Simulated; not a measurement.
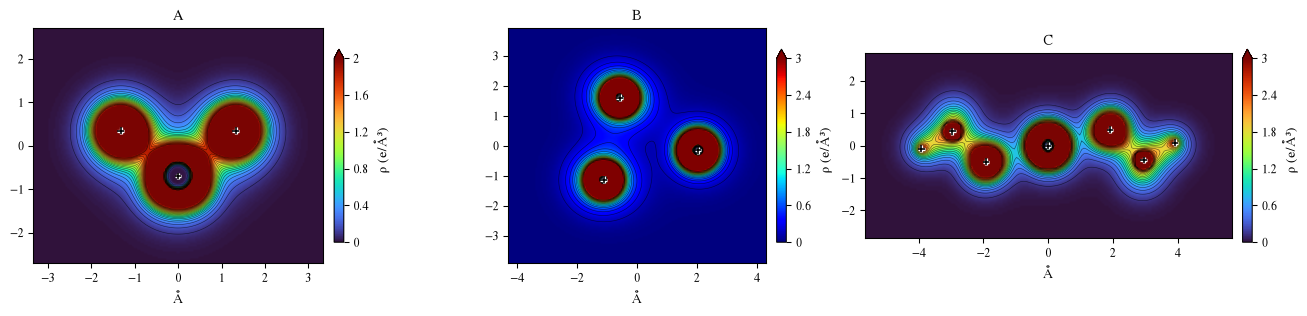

The electron density of 3 systems, each on a plane through atoms (crosses mark nuclei in the plane).

Computed with an electronic-structure code, RKS PBE0-D4/def2-TZVP.

System 1: O₂Ta (charge +1), the molecular plane. Geometry: PBE0-D4/def2-TZVP; core potentials replace the inner electrons of Ta.

```xyz
3

Ta    0.6781   -0.1543   -0.0476
O    -0.6207   -1.2084    0.1793
O    -0.0574    1.3628   -0.1317
```

System 2: In₂Te₃, the plane of atoms Te3, In2 and Te4. Geometry: r2SCAN-D4/def2-SVP; core potentials replace the inner electrons of In and Te.

| atom | x (Å) | y (Å) | z (Å) |
| --- | --- | --- | --- |
| In | -2.3303 | -0.4811 | -0.5033 |
| In | 1.9181 | -0.2194 | 1.4792 |
| Te | -0.6332 | 1.5925 | 1.1465 |
| Te | 0.5474 | 0.9301 | -1.2958 |
| Te | 0.4980 | -1.8221 | -0.8267 |

System 3: C₂H₆CdO₂ (Cd(OMe)2), the plane of atoms Cd1, O2 and C3. Geometry: B3LYP-D4/def2-SVP; core potentials replace the inner electrons of Cd.

```xyz
11

Cd    0.0053    0.0006    0.0004
O     0.0030   -0.1714    1.9687
C     0.0899   -1.3994    2.6373
H    -0.7448   -2.0963    2.4103
H     0.0538   -1.2096    3.7276
H     1.0345   -1.9509    2.4434
O     0.0080    0.1726   -1.9681
C    -0.0912    1.3992   -2.6374
H    -1.0342    1.9493   -2.4320
H    -0.0694    1.2077   -3.7277
H     0.7451    2.0981   -2.4225
```

> Which map belongs to which system?

Panel A is system 1, O₂Ta: the plane holds Ta and O. Ta–O (1.69 Å): ρ at the midpoint is about 1.9 e/Å³. Panel B is system 2, In₂Te₃: the plane holds In and Te. Te–Te (2.79 Å): ρ at the midpoint is about 0.42 e/Å³. Panel C is system 3, C₂H₆CdO₂: the plane holds Cd, O, C and H. C–O (1.40 Å): the density is about 2.1 e/Å³ at the midpoint, with its minimum of 1.8 e/Å³ about 0.5 Å from C.

Timing: 3 timed runs behind this (PBE0-D4/def2-TZVP single point; inputs of 3 to 11 atoms) took 0.5 to 12 s of wall time each, on 4 threads of Arm Neoverse V1 or Arm Neoverse V2. Launch command of the longest: `dft run in.yaml --threads 4 --pin off --events-out ev --progress --plain --max-ram 4787MiB`. The hosts were shared, so the times are rough. The program was a development build.
